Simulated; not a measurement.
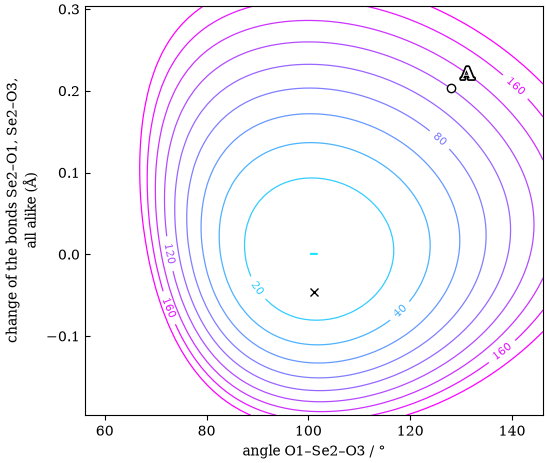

H2O2Se, SMILES O[Se]O. Coordinates scanned: (1) angle O1–Se2–O3; (2) change of the bonds Se2–O1, Se2–O3, all alike. Nothing is relaxed (all other coordinates rigid). The grid has 11 × 11 points. At 1 point there is no value. Points are written as (first, second). Energies: kJ/mol, counted from the lowest grid point. Method: RKS wB97X-V/def2-SVP.

Drawn: contour lines labelled in kJ/mol (none above 180), crosses at grid points without a value, the point A. Between grid points the surface is interpolated.

Question: Is A at rest? If not, where is it pushed?

Answer: A, at (128°, 0.204 Å), is not a stationary point. The computed force is 2.7 kJ/mol for each degree towards smaller values of angle O1–Se2–O3 and 610 kJ/mol for each Å towards smaller values of the second coordinate.

The run behind this (5 atoms in its input) took 14 min (wall time) on one thread of Arm Neoverse V2. The host was shared with other jobs. The program was a development build.
